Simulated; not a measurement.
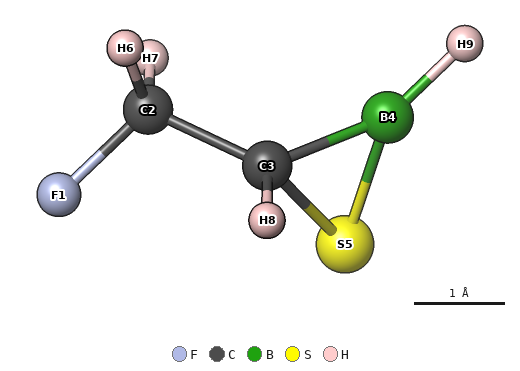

The starting structure (ball-and-stick view, seen on its broad side; atoms are numbered from 1 in the order of the input). Bond lengths as drawn: B–C 1.54 Å, B–H 1.19 Å, B–S 1.74 Å, C–C 1.50 Å, C–F 1.38 Å, C–H 1.10 Å and C–S 1.89 Å.

C2H4BFS: nudged elastic band

C2H4BFS, computed with RKS r2SCANh-D4/def2-SVP.

It belongs to a series of runs on one base structure; here: band between the two ends. Figures and captions count atoms from 1; the log counts them from 0 in places.

**The program's output**
```
Engine: dft, aarch64-unknown-linux-gnu
Functional definition: r2SCANh
  parameter a = 0.1
  parameter k0 = 0.174
  parameter k1 = 0.065
  parameter a1 = 4.9479
  exchange = (1 - a)*r2scan_x(k0 = k0, k1 = k1, a1 = a1) + a*exact_x
  correlation = r2scan_c
1025 factors; integrals over basis functions are off by at most 2.7e-4 eV
mean field evaluation 1: about -16350.4897 eV, gradient 4.5e1 eV
mean field evaluation 2: about -16342.5178 eV, gradient 6.7e1 eV
mean field evaluation 4: about -16355.6997 eV, gradient 4.2e0 eV
mean field evaluation 8: about -16355.7585 eV, gradient 4.4e-2 eV
mean field evaluation 16: about -16355.7585 eV, gradient 1.8e-5 eV
mean field -16355.75847734 eV, -601.0630377110 hartree, gradient 1.8e-5 eV, S^2 0.000000; 0 other end points of the search recorded, 0 dependent functions left out
the calculation of the forces begins
reference -16355.75848521 eV, -601.0630380001 hartree; 23, 23 occupied and 71, 71 virtual orbitals, 1025 factors
1025 factors; integrals over basis functions are off by at most 8.5e-4 eV
mean field evaluation 32: about -16355.6997 eV, gradient 2.0e-5 eV
mean field -16355.69973128 eV, -601.0608788331 hartree, gradient 2.0e-5 eV, S^2 0.000000; 0 other end points of the search recorded, 0 dependent functions left out
[... from here on the field's lines of each further geometry are left out, up to the last ...]
NEB iter   1: max|band force component| = 4.864e0 eV/Å  barrier→ = 1.5446 eV  barrier← = 1.4856 eV  Δτ_max = 0.1978 Å  (184 SCF iters)
NEB iter   2: max|band force component| = 1.895e0 eV/Å  barrier→ = 0.4176 eV  barrier← = 0.3585 eV  Δτ_max = 0.1660 Å  (145 SCF iters)
NEB iter   3: max|band force component| = 2.051e0 eV/Å  barrier→ = 0.2449 eV  barrier← = 0.1859 eV  Δτ_max = 0.0913 Å  (147 SCF iters)
NEB iter   4: max|band force component| = 3.885e-1 eV/Å  barrier→ = 0.1743 eV  barrier← = 0.1153 eV  CI = image 3  Δτ_max = 0.0319 Å  (149 SCF iters)
NEB iter   5: max|band force component| = 1.574e-1 eV/Å  barrier→ = 0.1676 eV  barrier← = 0.1086 eV  CI = image 3  Δτ_max = 0.0122 Å  (149 SCF iters)
the calculation of the forces begins
reference -16355.65786636 eV, -601.0593403258 hartree; 23, 23 occupied and 71, 71 virtual orbitals, 1025 factors
1025 factors; integrals over basis functions are off by at most 4.0e-4 eV
mean field evaluation 352: about -16355.5752 eV, gradient 1.0e-1 eV
mean field -16355.59279682 eV, -601.0569490641 hartree, gradient 7.6e-6 eV, S^2 0.000000; 1 other end points of the search recorded, 0 dependent functions left out
the calculation of the forces begins
reference -16355.59280453 eV, -601.0569493475 hartree; 23, 23 occupied and 71, 71 virtual orbitals, 1025 factors
NEB iter   6: max|band force component| = 2.135e-2 eV/Å  barrier→ = 0.1663 eV  barrier← = 0.1073 eV  CI = image 3  Δτ_max = 0.0000 Å  (265 SCF iters)
```

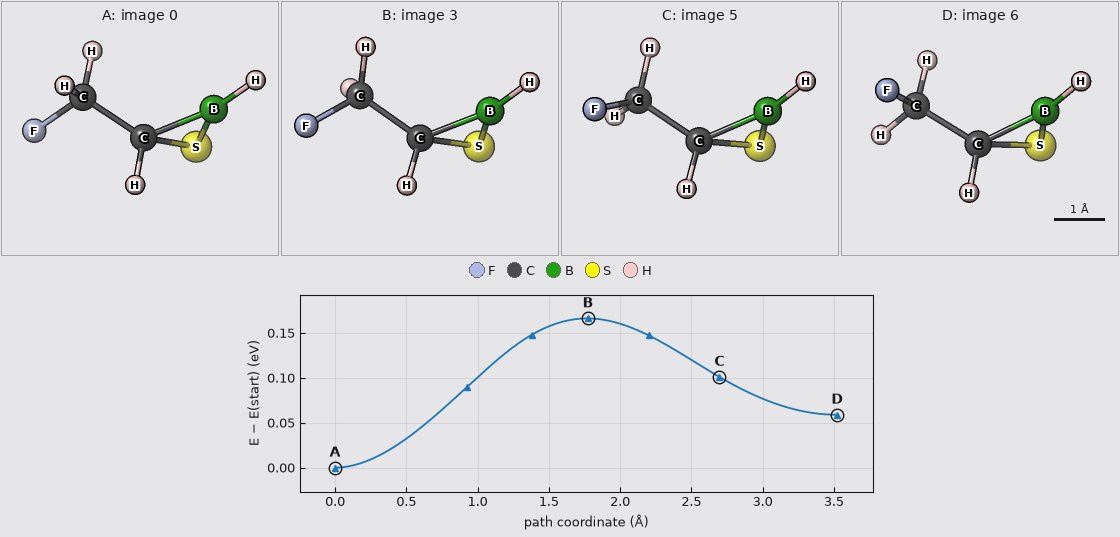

Images of the last band (counted from 0; ball-and-stick, seen at a tilt) above the energy along the path; the line is a cubic interpolation that uses the forces. The highest image is number 3, 0.166 eV above the start and 0.107 eV above the end (the climbing image); the end lies 0.059 eV above the start. The path is 3.52 Å long. The band converged in 6 iterations.

```
Total energy: -16355.63866847 eV, -601.0586348162 hartree
Atom 0 at     0.935835     0.388561    -1.978558 Å, force     0.000761     0.001389    -0.002163 eV/Å
Atom 1 at     0.882046     0.377403    -0.606235 Å, force    -0.003665    -0.014498     0.010390 eV/Å
Atom 2 at    -0.365569    -0.367515    -0.158207 Å, force    -0.004201     0.015759    -0.020684 eV/Å
Atom 3 at    -1.121345    -0.064517     1.141882 Å, force    -0.015348     0.003848    -0.011283 eV/Å
Atom 4 at    -0.197124    -1.534439     1.315573 Å, force     0.021452    -0.020691     0.008518 eV/Å
Atom 5 at     0.876141     1.423925    -0.256985 Å, force     0.000193     0.003522     0.003232 eV/Å
Atom 6 at     1.789830    -0.112377    -0.218119 Å, force     0.003003     0.001660     0.000113 eV/Å
Atom 7 at    -0.878749    -0.826965    -1.012803 Å, force    -0.004266     0.001387     0.012993 eV/Å
Atom 8 at    -1.832466     0.669624     1.756350 Å, force     0.002072     0.007623    -0.001115 eV/Å
Dipole moment:    -0.049484     0.124572     0.166496 e Å
this run last wrote the band of iteration 6 to [file]
```

**The last band as extended XYZ (Å, eV, eV/Å)**
```
9
Properties=species:S:1:pos:R:3:forces:R:3 image=0 energy=-16355.80493
F     1.4707   -0.3117   -1.6085    0.0010   0.0002   0.0019
C     0.8512    0.4146   -0.6173   -0.0115  -0.0037  -0.0041
C    -0.4363   -0.2218   -0.1993    0.0041  -0.0020  -0.0147
B    -0.9907   -0.1858    1.2369   -0.0020   0.0018   0.0146
S    -0.3239   -1.7573    0.8925    0.0011  -0.0025   0.0029
H     0.6361    1.4227   -1.0136   -0.0010   0.0029  -0.0019
H     1.5457    0.5091    0.2321   -0.0007  -0.0024   0.0044
H    -1.1359   -0.3605   -1.0344    0.0075   0.0052  -0.0038
H    -1.5283    0.4444    2.0945    0.0015   0.0004   0.0007
9
Properties=species:S:1:pos:R:3:forces:R:3 image=1 energy=-16355.71540
F     1.2081    0.0241   -1.8935    0.0454  -0.0573   0.0310
C     0.8689    0.3981   -0.6144    0.0012   0.0020  -0.0084
C    -0.3851   -0.3070   -0.1706   -0.0006   0.0136  -0.0010
B    -1.0554   -0.1242    1.1977    0.0149  -0.0108   0.0125
S    -0.2574   -1.6732    1.1330   -0.0130  -0.0278  -0.0385
H     0.7093    1.4907   -0.6120   -0.0244   0.0029  -0.0620
H     1.7095    0.1669    0.0588   -0.0199   0.0490   0.0400
H    -1.0053   -0.5984   -1.0287   -0.0280   0.0421  -0.0014
H    -1.7040    0.5767    1.9125    0.0245  -0.0138   0.0277
9
Properties=species:S:1:pos:R:3:forces:R:3 image=2 energy=-16355.65681
F     1.0592    0.2201   -1.9622    0.0266  -0.0373   0.0201
C     0.8756    0.3896   -0.6107    0.0101  -0.0056  -0.0028
C    -0.3744   -0.3406   -0.1634   -0.0027   0.0143  -0.0031
B    -1.0890   -0.0941    1.1711   -0.0123  -0.0079   0.0023
S    -0.2262   -1.6088    1.2321    0.0098  -0.0231  -0.0258
H     0.7925    1.4727   -0.4137   -0.0194   0.0018  -0.0364
H     1.7624    0.0076   -0.0798   -0.0095   0.0309   0.0262
H    -0.9407   -0.7197   -1.0240   -0.0231   0.0293   0.0042
H    -1.7708    0.6267    1.8335    0.0205  -0.0025   0.0153
9
Properties=species:S:1:pos:R:3:forces:R:3 image=3 energy=-16355.63866
F     0.9358    0.3886   -1.9786    0.0008   0.0014  -0.0022
C     0.8820    0.3774   -0.6062   -0.0037  -0.0145   0.0104
C    -0.3656   -0.3675   -0.1582   -0.0042   0.0158  -0.0207
B    -1.1213   -0.0645    1.1419   -0.0153   0.0038  -0.0113
S    -0.1971   -1.5344    1.3156    0.0215  -0.0207   0.0085
H     0.8761    1.4239   -0.2570    0.0002   0.0035   0.0032
H     1.7898   -0.1124   -0.2181    0.0030   0.0017   0.0001
H    -0.8787   -0.8270   -1.0128   -0.0043   0.0014   0.0130
H    -1.8325    0.6696    1.7564    0.0021   0.0076  -0.0011
9
Properties=species:S:1:pos:R:3:forces:R:3 image=4 energy=-16355.65761
F     0.7866    0.6373   -1.9461   -0.0173   0.0359   0.0031
C     0.8851    0.3664   -0.6033   -0.0024  -0.0039   0.0091
C    -0.3642   -0.3789   -0.1616    0.0057   0.0054  -0.0088
B    -1.1321   -0.0552    1.1268    0.0024   0.0026   0.0026
S    -0.1726   -1.4997    1.3414    0.0049   0.0111   0.0181
H     1.0044    1.3220   -0.0655    0.0147  -0.0200   0.0257
H     1.7871   -0.2434   -0.4290   -0.0043  -0.0139  -0.0357
H    -0.8530   -0.8728   -1.0109    0.0112  -0.0255   0.0111
H    -1.8526    0.6780    1.7311   -0.0149   0.0084  -0.0253
9
Properties=species:S:1:pos:R:3:forces:R:3 image=5 energy=-16355.70384
F     0.6419    0.9237   -1.8311   -0.0193   0.0379   0.0221
C     0.8893    0.3522   -0.6059    0.0087  -0.0089   0.0112
C    -0.3542   -0.3910   -0.1611    0.0040   0.0005  -0.0035
B    -1.1343   -0.0442    1.1146   -0.0016  -0.0024  -0.0022
S    -0.1471   -1.4649    1.3707    0.0077   0.0214   0.0179
H     1.1654    1.1467    0.1071    0.0182  -0.0344   0.0138
H     1.7448   -0.3371   -0.7055   -0.0131  -0.0014  -0.0443
H    -0.8349   -0.9139   -0.9980    0.0136  -0.0232   0.0121
H    -1.8821    0.6823    1.6921   -0.0182   0.0105  -0.0271
9
Properties=species:S:1:pos:R:3:forces:R:3 image=6 energy=-16355.74592
F     0.4862    1.2959   -1.5100   -0.0036   0.0018  -0.0025
C     0.8960    0.3289   -0.6189    0.0084   0.0003   0.0022
C    -0.3123   -0.4391   -0.1442   -0.0038   0.0037   0.0031
B    -1.1441   -0.0169    1.0757    0.0013  -0.0054  -0.0011
S    -0.1140   -1.3725    1.4746    0.0026  -0.0035   0.0110
H     1.4063    0.8119    0.2294   -0.0005   0.0031  -0.0009
H     1.6142   -0.3289   -1.1346    0.0061  -0.0039  -0.0024
H    -0.7837   -1.0395   -0.9327   -0.0075   0.0019  -0.0100
H    -1.9600    0.7141    1.5435   -0.0030   0.0019   0.0005
```

The run was set up as follows.

**Input file**
```yaml
crystal:
  periodic: [false, false, false]
  atoms:
    - { symbol: F, position_ang: [1.470691, -0.311678, -1.60851] }
    - { symbol: C, position_ang: [0.851168, 0.414568, -0.617328] }
    - { symbol: C, position_ang: [-0.436293, -0.221783, -0.199285] }
    - { symbol: B, position_ang: [-0.990658, -0.185759, 1.23685] }
    - { symbol: S, position_ang: [-0.323873, -1.757283, 0.892542] }
    - { symbol: H, position_ang: [0.636082, 1.422681, -1.013623] }
    - { symbol: H, position_ang: [1.545675, 0.509063, 0.232139] }
    - { symbol: H, position_ang: [-1.135856, -0.360463, -1.03443] }
    - { symbol: H, position_ang: [-1.528337, 0.444354, 2.094544] }
basis:
  gaussian: { orbitals: def2-SVP }
hamiltonian:
  xc: r2scanh
  dispersion: d4
neb:
  order_check: false
  images: 5
  f_tol: 0.05
  max_iterations: 60
  spring: { min: 2.0, max: 10.0 }
  final_atoms:
    - { symbol: F, position_ang: [0.48617208, 1.29588282, -1.50998878] }
    - { symbol: C, position_ang: [0.89595255, 0.32885735, -0.61888438] }
    - { symbol: C, position_ang: [-0.31232723, -0.43909909, -0.14418068] }
    - { symbol: B, position_ang: [-1.14411979, -0.0169173, 1.07574839] }
    - { symbol: S, position_ang: [-0.11395099, -1.37252991, 1.47457405] }
    - { symbol: H, position_ang: [1.40634939, 0.81185794, 0.22939586] }
    - { symbol: H, position_ang: [1.61422169, -0.32891745, -1.13456621] }
    - { symbol: H, position_ang: [-0.78366222, -1.03952217, -0.93269624] }
    - { symbol: H, position_ang: [-1.96003647, 0.71408781, 1.54349699] }
  initial_path:
    images:
      - { positions_ang: [[1.470691, -0.311678, -1.60851], [0.851168, 0.414568, -0.617328], [-0.436293, -0.221783, -0.199285], [-0.990658, -0.185759, 1.23685], [-0.323873, -1.757283, 0.892542], [0.636082, 1.422681, -1.013623], [1.545675, 0.509063, 0.232139], [-1.135856, -0.360463, -1.03443], [-1.528337, 0.444354, 2.094544]] }
      - { positions_ang: [[1.27462302, -0.06314518, -1.73077523], [0.85865288, 0.38614888, -0.60067998], [-0.41575158, -0.30043479, -0.16965258], [-0.98089091, -0.07138243, 1.22133532], [-0.2124602, -1.69660325, 0.98451951], [0.70830414, 1.39897363, -0.70652716], [1.6499482, 0.2841301, 0.05889148], [-1.09200761, -0.50995, -0.9819372], [-1.70181894, 0.52596303, 1.90772484]] }
      - { positions_ang: [[1.07855504, 0.18538764, -1.85304046], [0.86613777, 0.35772976, -0.58403196], [-0.39521017, -0.37908657, -0.14002016], [-0.97112382, 0.04299415, 1.20582064], [-0.1010474, -1.63592351, 1.07649703], [0.78052628, 1.37526626, -0.39943132], [1.7542214, 0.05919719, -0.11435604], [-1.04815922, -0.659437, -0.92944441], [-1.87530088, 0.60757207, 1.72090568]] }
      - { positions_ang: [[0.88248705, 0.43392046, -1.97530569], [0.87362265, 0.32931065, -0.56738395], [-0.37466875, -0.45773836, -0.11038774], [-0.96135673, 0.15737072, 1.19030596], [0.0103654, -1.57524376, 1.16847454], [0.85274842, 1.35155889, -0.09233549], [1.85849461, -0.16573571, -0.28760356], [-1.00431083, -0.808924, -0.87695161], [-2.04878282, 0.6891811, 1.53408652]] }
      - { positions_ang: [[0.75038206, 0.72124125, -1.82020005], [0.88106595, 0.32915955, -0.58455076], [-0.35388825, -0.45152527, -0.12165205], [-1.02227775, 0.09927471, 1.15212011], [-0.0310734, -1.50767247, 1.27050771], [1.03728208, 1.17165857, 0.0149083], [1.7770703, -0.22012962, -0.56992445], [-0.93076129, -0.88579005, -0.89553315], [-2.0192007, 0.69748333, 1.53722335]] }
      - { positions_ang: [[0.61827707, 1.00856204, -1.66509442], [0.88850925, 0.32900845, -0.60171757], [-0.33310774, -0.44531218, -0.13291637], [-1.08319877, 0.04117871, 1.11393425], [-0.07251219, -1.44010119, 1.37254088], [1.22181574, 0.99175825, 0.12215208], [1.69564599, -0.27452354, -0.85224533], [-0.85721176, -0.96265611, -0.9141147], [-1.98961859, 0.70578557, 1.54036017]] }
      - { positions_ang: [[0.48617208, 1.29588282, -1.50998878], [0.89595255, 0.32885735, -0.61888438], [-0.31232723, -0.43909909, -0.14418068], [-1.14411979, -0.0169173, 1.07574839], [-0.11395099, -1.37252991, 1.47457405], [1.40634939, 0.81185794, 0.22939586], [1.61422169, -0.32891745, -1.13456621], [-0.78366222, -1.03952217, -0.93269624], [-1.96003647, 0.71408781, 1.54349699]] }
```

Launch command:
```bash
dft run input.yaml --threads 2 --pin off --max-ram 3072MiB --backend cpu --events-out ev --progress --plain --runs-dir out
```

**Summary**

| quantity | value |
| --- | --- |
| outcome | converged |
| highest image above the start | 0.166 eV |
| highest image above the end | 0.107 eV |
| hardware | 2 threads of Arm Neoverse V1, 24 GiB of memory available, shared host |
| wall time | 1.9 min (CPU time 3.7 min) |
| peak memory | 0.21 GiB |

Whether the highest image is a saddle point, and of what order, was not checked.
